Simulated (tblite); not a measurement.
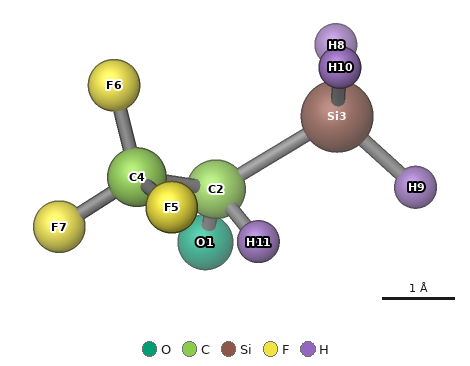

Figure 1. The starting structure (ball-and-stick view, seen at a tilt; atoms are numbered from 1 in the order of the input). Bond lengths as drawn: C–C 1.55 Å, C–F 1.31 to 1.37 Å, C–H 1.12 Å, C–O 1.19 Å, C–Si 1.98 Å and H–Si 1.48 to 1.50 Å.

C2H4F3OSi (charge −1): geometry relaxation (part 1 of 2)

System: C2H4F3OSi, charge −1.
Method: GFN2-xTB geometry optimisation, gas phase (tblite 0.8.0).

The input
```
{"job": {"kind": "relax", "xc": "GFN2-xTB", "basis": "xTB"}, "charge": -1, "multiplicity": 1}
O     -0.378100    -0.751600    -1.749300
C     -0.237300    -0.266400    -0.674800
Si     1.577300    -0.042900     0.087300
C     -1.457800     0.177700     0.165800
F     -1.503200    -0.561900     1.324000
F     -1.327400     1.448700     0.518300
F     -2.593800     0.019700    -0.471800
H      2.217100     1.023400    -0.746400
H      2.253100    -1.352800    -0.080900
H      1.488500     0.375900     1.517400
H     -0.133100    -1.247700    -0.141900
```

The first line tells a small driver script what to run in tblite; the rest is the geometry in Å.

Run as:
```bash
OMP_NUM_THREADS=1 python <driver script> task.json out
```

The program's output
```
step      E/eV     max force
  0    -719.39039   10.751
  1    -720.26427    4.492
  2    -720.59138    3.148
  3    -721.04089    2.937
  4    -721.15328    1.330
  5    -721.21640    1.056
  6    -721.29937    1.242
  7    -721.34667    1.027
  8    -721.39436    0.697
  9    -721.42013    0.523
 10    -721.44539    0.615
 11    -721.46351    0.512
 12    -721.48136    0.470
 13    -721.50252    0.501
 14    -721.51488    0.395
 15    -721.52706    0.343
 16    -721.53743    0.329
 17    -721.54916    0.495
 18    -721.56198    0.477
 19    -721.57226    0.263
 20    -721.57883    0.194
 21    -721.58440    0.244
 22    -721.59045    0.311
 23    -721.59645    0.268
 24    -721.60217    0.219
 25    -721.60669    0.190
 26    -721.61007    0.210
 27    -721.61316    0.176
 28    -721.61658    0.170
 29    -721.62150    0.285
 30    -721.63537    0.702
 31    -721.63917    2.183
 32    -721.67430    1.403
 33    -721.72214    1.731
 34    -721.76178    2.698
 35    -721.71656    2.124
 36    -721.70700    2.353
 37    -721.69764    2.564
 38    -721.69698    2.427
 39    -721.69398    2.507
 40    -721.69651    2.434
 41    -721.69609    2.440
 42    -721.70315    2.362
 43    -721.71372    2.282
 44    -721.74723    2.083
 45    -721.81466    1.661
 46    -721.92820    1.242
 47    -722.04696    0.788
 48    -722.10481    0.843
 49    -721.79681    4.326
 50    -722.13782    0.369
 51    -722.14536    0.259
 52    -722.15566    0.412
 53    -722.16018    0.328
 54    -722.17679    0.436
 55    -722.18430    0.497
 56    -722.22717    0.627
 57    -722.24830    0.612
 58    -722.26766    0.580
 59    -722.29515    0.467
 60    -722.32605    0.449
 61    -722.35102    0.509
 62    -722.37135    0.488
 63    -722.39325    0.600
 64    -722.41623    0.490
 65    -722.43391    0.340
 66    -722.44584    0.322
 67    -722.45220    0.209
 68    -722.45516    0.140
 69    -722.45908    0.110
 70    -722.46093    0.103
 71    -722.46164    0.067
 72    -722.46196    0.048
 73    -722.46230    0.045
 74    -722.46272    0.060
 75    -722.46319    0.073
 76    -722.46361    0.058
 77    -722.46393    0.037
 78    -722.46415    0.041
 79    -722.46436    0.045
 80    -722.46467    0.047
 81    -722.46516    0.064
 82    -722.46576    0.059
 83    -722.46622    0.046
 84    -722.46647    0.033
 85    -722.46667    0.052
 86    -722.46693    0.067
 87    -722.46726    0.065
 88    -722.46759    0.055
 89    -722.46785    0.049
 90    -722.46806    0.041
 91    -722.46826    0.041
 92    -722.46844    0.033
 93    -722.46859    0.033
 94    -722.46873    0.028
 95    -722.46884    0.036
 96    -722.46892    0.029
 97    -722.46898    0.018
 98    -722.46902    0.017
 99    -722.46908    0.025
100    -722.46918    0.043
101    -722.46935    0.054
102    -722.46958    0.050
103    -722.46979    0.033
104    -722.46991    0.026
105    -722.46996    0.022
106    -722.46999    0.021
107    -722.47005    0.018
108    -722.47014    0.025
109    -722.47021    0.021
110    -722.47024    0.014
111    -722.47025    0.006
```

Trajectory as extended XYZ (Å, eV, eV/Å), 42 of the 112 frames kept, from step=0 to step=111
```
11
Properties=species:S:1:pos:R:3:forces:R:3 step=0 energy=-719.39039
O    -0.3781   -0.7516   -1.7493   -1.4630  -0.6820 -10.6290
C    -0.2373   -0.2664   -0.6748    2.3310  -0.2200   7.3710
Si    1.5773   -0.0429    0.0873   -1.1620   1.1130  -0.6650
C    -1.4578    0.1777    0.1658    2.0130  -0.4850  -0.5020
F    -1.5032   -0.5619    1.3240   -0.6620   0.6090   0.2250
F    -1.3274    1.4487    0.5183   -0.7040   1.3920   0.8640
F    -2.5938    0.0197   -0.4718   -1.2470   0.0650  -0.0760
H     2.2171    1.0234   -0.7464    0.3230  -0.3030   0.3840
H     2.2531   -1.3528   -0.0809    0.1380   0.4080   0.0210
H     1.4885    0.3759    1.5174    0.1320  -0.1910  -0.4280
H    -0.1331   -1.2477   -0.1419    0.3020  -1.7060   3.4370
11
Properties=species:S:1:pos:R:3:forces:R:3 step=3 energy=-721.04089
O    -0.3752   -0.6335   -1.8863   -0.2480  -0.0900  -2.5660
C    -0.2022   -0.4618   -0.6661    0.5440   0.5450   2.8340
Si    1.5431    0.0205    0.0416   -0.1690  -0.3210   0.1770
C    -1.3912    0.1781    0.1426   -0.3830  -0.0560   0.5450
F    -1.5523   -0.5032    1.3318    0.0570   0.3100   0.0630
F    -1.3734    1.4864    0.5525    0.2200  -0.1000  -0.2770
F    -2.5926    0.0339   -0.4479    0.0110   0.1260  -0.2410
H     2.2398    1.0124   -0.7243    0.4340   0.4350  -0.2040
H     2.2543   -1.3022   -0.0744   -0.0050   0.5900   0.0410
H     1.5000    0.3638    1.4859    0.0390  -0.0430  -0.3140
H    -0.1451   -1.3723   -0.0074   -0.5010  -1.3970  -0.0590
11
Properties=species:S:1:pos:R:3:forces:R:3 step=5 energy=-721.21640
O    -0.3719   -0.6111   -1.9200    0.2440   0.1500   0.6780
C    -0.1949   -0.4820   -0.6300   -0.2880   0.2040   0.0210
Si    1.5370    0.0195    0.0387    0.0160  -0.0290  -0.0860
C    -1.3939    0.1758    0.1532   -0.0730  -0.1550   0.1310
F    -1.5581   -0.4873    1.3383   -0.0410   0.1320   0.3090
F    -1.3717    1.4872    0.5471    0.2950  -0.0850  -0.2930
F    -2.5885    0.0397   -0.4515    0.0410   0.0620  -0.1910
H     2.2543    1.0235   -0.7268    0.1480   0.1870  -0.0280
H     2.2550   -1.2777   -0.0720    0.1190   0.3280   0.0230
H     1.5029    0.3616    1.4736    0.0370   0.0240  -0.1180
H    -0.1649   -1.4271   -0.0026   -0.4980  -0.8180  -0.4460
11
Properties=species:S:1:pos:R:3:forces:R:3 step=8 energy=-721.39436
O    -0.3363   -0.5495   -1.8802    0.0400   0.0950   0.2680
C    -0.2176   -0.5219   -0.5780    0.0010  -0.4930  -0.0730
Si    1.5242    0.0330    0.0177   -0.0370   0.1240   0.0240
C    -1.3994    0.1539    0.1777    0.0840  -0.0510  -0.0340
F    -1.5824   -0.4440    1.3912   -0.2160   0.0520   0.1020
F    -1.3286    1.4788    0.5009    0.2810  -0.0460  -0.1820
F    -2.5756    0.0526   -0.4729   -0.0010  -0.1240   0.1460
H     2.2851    1.0560   -0.7275   -0.2970  -0.0960   0.0900
H     2.2829   -1.2099   -0.0680    0.2840  -0.1360  -0.0740
H     1.5141    0.3650    1.4448    0.0680   0.1530   0.1480
H    -0.2611   -1.5919   -0.0577   -0.2080   0.5210  -0.4140
11
Properties=species:S:1:pos:R:3:forces:R:3 step=11 energy=-721.46351
O    -0.3154   -0.5162   -1.8496    0.0240   0.1110  -0.4990
C    -0.2276   -0.5715   -0.5467    0.1320   0.2780   0.0000
Si    1.5155    0.0381    0.0206   -0.0190  -0.3890   0.2470
C    -1.3958    0.1363    0.1898    0.0450   0.0010   0.0340
F    -1.6180   -0.4171    1.4268   -0.0890   0.1200  -0.0730
F    -1.2677    1.4652    0.4522    0.1250  -0.0390  -0.0600
F    -2.5707    0.0424   -0.4655   -0.0140  -0.0750   0.1690
H     2.2594    1.0637   -0.7207   -0.3240   0.0050  -0.0300
H     2.3297   -1.1903   -0.0755    0.0640   0.0830  -0.0270
H     1.5288    0.3874    1.4502    0.0890   0.1110   0.0820
H    -0.3327   -1.6157   -0.1337   -0.0320  -0.2060   0.1570
11
Properties=species:S:1:pos:R:3:forces:R:3 step=14 energy=-721.51488
O    -0.2901   -0.4694   -1.8635    0.1340   0.0920   0.3600
C    -0.2250   -0.5905   -0.5427   -0.1770   0.0610  -0.3130
Si    1.5067   -0.0030    0.0542    0.0010   0.0310   0.0080
C    -1.3828    0.1229    0.1972   -0.0090   0.0520  -0.1190
F    -1.6580   -0.3784    1.4480    0.2830   0.0600  -0.0190
F    -1.1984    1.4497    0.4035   -0.0580   0.0470   0.0270
F    -2.5692    0.0223   -0.4345   -0.0300   0.0710  -0.0870
H     2.1790    1.0636   -0.7147   -0.3510  -0.0910   0.0360
H     2.3840   -1.1710   -0.0860    0.0560  -0.0700   0.0460
H     1.5544    0.4228    1.4702    0.0350  -0.0500  -0.0050
H    -0.3952   -1.6469   -0.1836    0.1150  -0.2040   0.0660
11
Properties=species:S:1:pos:R:3:forces:R:3 step=16 energy=-721.53743
O    -0.2754   -0.4478   -1.8666    0.0600   0.0150   0.1170
C    -0.2291   -0.5898   -0.5596   -0.0190  -0.2170   0.2340
Si    1.5031   -0.0233    0.0730   -0.0690   0.0520  -0.0200
C    -1.3777    0.1250    0.1897   -0.0460   0.0230  -0.0330
F    -1.6482   -0.3612    1.4467    0.3280  -0.0230   0.0150
F    -1.1831    1.4497    0.3928   -0.0900   0.0920  -0.0460
F    -2.5726    0.0195   -0.4257   -0.0360   0.1280  -0.1480
H     2.1160    1.0545   -0.7109   -0.2110   0.0120  -0.0350
H     2.4045   -1.1728   -0.0863    0.0030  -0.0400   0.0750
H     1.5667    0.4316    1.4798    0.0150  -0.1180  -0.0060
H    -0.3988   -1.6633   -0.1849    0.0650   0.0760  -0.1530
11
Properties=species:S:1:pos:R:3:forces:R:3 step=19 energy=-721.57226
O    -0.2319   -0.4045   -1.8438    0.1090  -0.0880  -0.1330
C    -0.2410   -0.6159   -0.5435    0.1550  -0.0720   0.2000
Si    1.4850   -0.0553    0.1004   -0.0270  -0.0260  -0.0670
C    -1.3737    0.1277    0.1791    0.1380   0.0020   0.0550
F    -1.5927   -0.3284    1.4549   -0.0260  -0.0310  -0.0280
F    -1.1572    1.4548    0.3515   -0.1060  -0.0170  -0.1040
F    -2.5785    0.0337   -0.4290    0.0920   0.0420   0.1400
H     1.9769    1.0494   -0.7126   -0.0580   0.1000  -0.0930
H     2.4449   -1.1692   -0.0750   -0.1670   0.0940   0.0760
H     1.5929    0.4308    1.4953   -0.0010  -0.1640   0.0350
H    -0.4193   -1.7010   -0.2294   -0.1100   0.1580  -0.0810
11
Properties=species:S:1:pos:R:3:forces:R:3 step=22 energy=-721.59045
O    -0.1949   -0.4004   -1.8337    0.2070  -0.0450   0.0770
C    -0.2333   -0.6308   -0.5215   -0.0710   0.1370  -0.2700
Si    1.4748   -0.0610    0.0986    0.0250   0.1440  -0.0360
C    -1.3576    0.1280    0.1808   -0.0020   0.0190  -0.0170
F    -1.5716   -0.3201    1.4594   -0.0430   0.0340   0.0310
F    -1.1573    1.4571    0.3219    0.0840   0.0500   0.0340
F    -2.5691    0.0431   -0.4167    0.0050  -0.1400   0.0680
H     1.9174    1.0610   -0.7244   -0.0500   0.0390  -0.0070
H     2.4402   -1.1579   -0.0608   -0.0500  -0.0350  -0.0110
H     1.6017    0.4058    1.5038   -0.0180  -0.1220  -0.0010
H    -0.4450   -1.7027   -0.2595   -0.0860  -0.0820   0.1310
11
Properties=species:S:1:pos:R:3:forces:R:3 step=24 energy=-721.60217
O    -0.1513   -0.4028   -1.8341    0.1470  -0.0060   0.0470
C    -0.2277   -0.6320   -0.5239   -0.1130  -0.0230  -0.0660
Si    1.4690   -0.0565    0.0954    0.0010   0.0960  -0.0100
C    -1.3436    0.1319    0.1802   -0.1370   0.0370  -0.0390
F    -1.5582   -0.3117    1.4608    0.0820   0.0680   0.0280
F    -1.1555    1.4640    0.3059    0.1460   0.0410   0.0780
F    -2.5620    0.0384   -0.3985   -0.1340  -0.1520  -0.0820
H     1.8666    1.0730   -0.7350    0.0090   0.0640   0.0310
H     2.4279   -1.1531   -0.0505    0.0330  -0.0890  -0.0850
H     1.6065    0.3746    1.5112   -0.0250  -0.0470   0.0060
H    -0.4661   -1.7036   -0.2636   -0.0090   0.0120   0.0930
11
Properties=species:S:1:pos:R:3:forces:R:3 step=27 energy=-721.61316
O    -0.0919   -0.4063   -1.8298    0.0490  -0.0140   0.0280
C    -0.2315   -0.6347   -0.5230    0.0500  -0.0400   0.1640
Si    1.4612   -0.0483    0.0901   -0.0390  -0.1160  -0.0550
C    -1.3439    0.1390    0.1741    0.0100  -0.0250  -0.0310
F    -1.5311   -0.2944    1.4630    0.0120   0.0710  -0.0530
F    -1.1420    1.4723    0.2959   -0.0550  -0.0880  -0.0440
F    -2.5705    0.0218   -0.3901   -0.0450   0.0360   0.0190
H     1.8149    1.0935   -0.7411    0.0530   0.0610   0.0900
H     2.4178   -1.1562   -0.0511   -0.0310   0.0200  -0.1350
H     1.6089    0.3387    1.5199   -0.0160   0.0230   0.0020
H    -0.4866   -1.7031   -0.2599    0.0130   0.0710   0.0140
11
Properties=species:S:1:pos:R:3:forces:R:3 step=30 energy=-721.63537
O     0.0418   -0.4151   -1.7859    0.1660  -0.0240   0.6820
C    -0.2388   -0.6636   -0.4625   -0.2110   0.0870  -0.4380
Si    1.4375   -0.0389    0.0452    0.1080  -0.0190  -0.1880
C    -1.3494    0.1366    0.1642    0.2450  -0.0110   0.0760
F    -1.4993   -0.2412    1.4728   -0.2760  -0.0820  -0.0080
F    -1.1212    1.4635    0.2575   -0.2650   0.0390  -0.2710
F    -2.5961   -0.0026   -0.3802    0.2500   0.1670   0.1960
H     1.7875    1.1636   -0.7218   -0.0670  -0.1380   0.2860
H     2.3903   -1.1450   -0.1001   -0.0310   0.0010  -0.2160
H     1.6017    0.2763    1.5207   -0.0330   0.0720  -0.1770
H    -0.5487   -1.7116   -0.2619    0.1130  -0.0910   0.0590
11
Properties=species:S:1:pos:R:3:forces:R:3 step=32 energy=-721.67430
O     0.1446   -0.4267   -1.7283    0.2950   0.0690   1.3700
C    -0.2497   -0.6972   -0.3948   -0.4930   0.1620  -1.0450
Si    1.4212   -0.0265   -0.0150    0.2220   0.0980  -0.3570
C    -1.3569    0.1266    0.1612    0.3640   0.0590   0.2260
F    -1.5002   -0.1951    1.4831   -0.4940  -0.2480   0.1210
F    -1.1151    1.4452    0.2237   -0.2960   0.3040  -0.4490
F    -2.6178   -0.0179   -0.3768    0.4290   0.1600   0.2540
H     1.8335    1.2311   -0.6836   -0.2270  -0.2900   0.3390
H     2.3615   -1.1289   -0.1704    0.0560  -0.1040  -0.2250
H     1.5843    0.2368    1.5043   -0.0410   0.1160  -0.3280
H    -0.6002   -1.7251   -0.2554    0.1850  -0.3260   0.0940
11
Properties=species:S:1:pos:R:3:forces:R:3 step=35 energy=-721.71656
O     0.1468   -0.3508   -1.6223    0.7170  -0.2490   1.9840
C    -0.2813   -0.7891   -0.3004   -0.5700  -0.4900  -1.3780
Si    1.4151   -0.0672   -0.0595    0.0280   1.0180  -0.6710
C    -1.3593    0.0778    0.1855   -0.2870   0.6750   0.5850
F    -1.6129   -0.1249    1.5286   -0.1840  -0.2130  -0.2350
F    -1.0741    1.3893    0.1366   -0.0390   0.0840  -0.1740
F    -2.6235    0.0036   -0.3859    0.5160  -0.2420   0.1770
H     1.9615    1.2643   -0.5864   -0.4580  -0.6010   0.1040
H     2.4320   -1.0715   -0.2924   -0.0410  -0.3200  -0.0880
H     1.5825    0.3346    1.4564   -0.1810  -0.3090  -0.3990
H    -0.6814   -1.8440   -0.3123    0.4990   0.6470   0.0940
11
Properties=species:S:1:pos:R:3:forces:R:3 step=38 energy=-721.69698
O     0.1861   -0.3903   -1.6259    0.5510   0.0020   2.3640
C    -0.2805   -0.7789   -0.2815   -0.5440  -0.4230  -1.7770
Si    1.4145   -0.0453   -0.0898    0.0370   1.0670  -0.5840
C    -1.3727    0.0793    0.1749   -0.0900   0.6240   0.7440
F    -1.6019   -0.1240    1.5187   -0.4070  -0.4060  -0.0550
F    -1.0969    1.3866    0.1586   -0.0470   0.4540  -0.4700
F    -2.6412   -0.0092   -0.3908    0.5970  -0.1850   0.2020
H     2.0292    1.3009   -0.5736   -0.6400  -0.7780   0.1020
H     2.3847   -1.0764   -0.3236    0.2110  -0.4670  -0.0970
H     1.5611    0.2976    1.4497   -0.1180  -0.1690  -0.4640
H    -0.6769   -1.8182   -0.2687    0.4510   0.2800   0.0360
11
Properties=species:S:1:pos:R:3:forces:R:3 step=41 energy=-721.69609
O     0.1855   -0.3886   -1.6257    0.5500  -0.0140   2.3770
C    -0.2806   -0.7798   -0.2813   -0.5530  -0.4390  -1.7850
Si    1.4143   -0.0463   -0.0888    0.0450   1.0760  -0.5910
C    -1.3724    0.0789    0.1751   -0.0980   0.6390   0.7470
F    -1.6027   -0.1234    1.5194   -0.3990  -0.3990  -0.0700
F    -1.0956    1.3863    0.1572   -0.0500   0.4350  -0.4600
F    -2.6410   -0.0089   -0.3907    0.6010  -0.1880   0.2030
H     2.0275    1.3003   -0.5733   -0.6360  -0.7770   0.1020
H     2.3866   -1.0757   -0.3236    0.2020  -0.4630  -0.0950
H     1.5619    0.2992    1.4500   -0.1220  -0.1770  -0.4640
H    -0.6781   -1.8199   -0.2705    0.4610   0.3070   0.0370
11
Properties=species:S:1:pos:R:3:forces:R:3 step=43 energy=-721.71372
O     0.1967   -0.4054   -1.6221    0.5590   0.1580   2.2070
C    -0.2802   -0.7722   -0.2805   -0.4460  -0.2600  -1.6730
Si    1.4156   -0.0351   -0.1037   -0.0380   0.9640  -0.5110
C    -1.3752    0.0837    0.1732   -0.0180   0.4810   0.7070
F    -1.5950   -0.1280    1.5128   -0.4850  -0.4620   0.0940
F    -1.1086    1.3888    0.1686   -0.0170   0.6410  -0.5520
F    -2.6437   -0.0136   -0.3912    0.5500  -0.1560   0.1880
H     2.0446    1.3082   -0.5758   -0.6710  -0.7830   0.0930
H     2.3659   -1.0822   -0.3259    0.2950  -0.5070  -0.1110
H     1.5528    0.2809    1.4450   -0.0780  -0.0890  -0.4680
H    -0.6676   -1.8031   -0.2524    0.3500   0.0130   0.0270
11
Properties=species:S:1:pos:R:3:forces:R:3 step=46 energy=-721.92820
O     0.2871   -0.4169   -1.5178    0.4170   0.7090   0.3320
C    -0.2944   -0.7733   -0.2546   -0.0120   0.4030  -0.3260
Si    1.4140    0.0011   -0.2000   -0.1210   0.1820   0.2060
C    -1.3702    0.1027    0.1883    0.2480  -0.2600   0.2740
F    -1.5843   -0.1137    1.5087   -0.6390  -0.4560   0.6790
F    -1.1293    1.3988    0.1624    0.1000   1.0720  -0.6200
F    -2.6390   -0.0371   -0.3762    0.0890  -0.0140   0.0490
H     2.0358    1.3266   -0.6006   -0.4730  -0.4720  -0.0430
H     2.3170   -1.1045   -0.3262    0.4670  -0.4910  -0.1050
H     1.5208    0.2138    1.3891    0.0540   0.2670  -0.3990
H    -0.6524   -1.7755   -0.2252   -0.1300  -0.9390  -0.0470
11
Properties=species:S:1:pos:R:3:forces:R:3 step=49 energy=-721.79681
O     0.3537   -0.2588   -1.3513   -2.9820  -1.2440  -1.5190
C    -0.3447   -0.8969   -0.1597    0.1280  -0.3970  -0.7060
Si    1.4073   -0.0500   -0.2123    3.0740   1.2000   2.7970
C    -1.3500    0.0660    0.2501   -0.4400   0.5160  -0.0210
F    -1.7160   -0.0137    1.5957    0.3740   0.1690  -0.7250
F    -1.0095    1.3613    0.0023   -0.4250  -0.7780   0.6370
F    -2.6195   -0.0397   -0.3490    0.1330  -0.0110   0.0890
H     1.9561    1.3186   -0.5695    0.1360  -0.1930  -0.2860
H     2.4600   -1.0674   -0.3857   -0.1330  -0.0980   0.0890
H     1.5412    0.3199    1.3132   -0.3160  -0.3050  -0.3430
H    -0.7734   -1.9172   -0.3858    0.4510   1.1410  -0.0110
11
Properties=species:S:1:pos:R:3:forces:R:3 step=51 energy=-722.14536
O     0.2902   -0.3240   -1.4442    0.2150   0.1410   0.0280
C    -0.3139   -0.8212   -0.2315    0.1100  -0.0650   0.1940
Si    1.4202   -0.0287   -0.1765   -0.0020  -0.0190   0.1050
C    -1.3555    0.0905    0.2264   -0.0520  -0.0170   0.0000
F    -1.6537   -0.0818    1.5528   -0.0590   0.0240   0.0240
F    -1.0700    1.3920    0.0881   -0.0740   0.0000   0.0800
F    -2.6167   -0.0334   -0.3593   -0.0620  -0.0110  -0.0080
H     1.9549    1.2890   -0.6118    0.0340   0.0020  -0.1510
H     2.4052   -1.1010   -0.3224   -0.0410  -0.1220  -0.0420
H     1.5362    0.2821    1.3458   -0.0910   0.0250  -0.1420
H    -0.6916   -1.8414   -0.3195    0.0210   0.0400  -0.0880
11
Properties=species:S:1:pos:R:3:forces:R:3 step=54 energy=-722.17679
O     0.3005   -0.2897   -1.3807    0.1540   0.2590   0.0110
C    -0.3075   -0.8355   -0.1776   -0.0280   0.0430   0.0540
Si    1.4561   -0.0128   -0.1745   -0.0930  -0.2140  -0.3680
C    -1.3753    0.0754    0.2479    0.0280  -0.0560  -0.0330
F    -1.7213   -0.0805    1.5678    0.0250   0.0040  -0.0150
F    -1.0887    1.3780    0.1040   -0.0200  -0.0190   0.1520
F    -2.6239   -0.0412   -0.3710   -0.0240  -0.0990  -0.0370
H     2.0587    1.2820   -0.6372    0.0840  -0.0910  -0.1740
H     2.4003   -1.1293   -0.3599   -0.0630   0.0340   0.1110
H     1.4939    0.3182    1.2808    0.0030   0.1620   0.3210
H    -0.6876   -1.8425   -0.3517   -0.0670  -0.0220  -0.0210
```

Cost: the GFN2-xTB geometry optimisation behind this (11 atoms in its input) took 1 s of wall time on one thread of Arm Neoverse V2. The host was shared with other jobs.
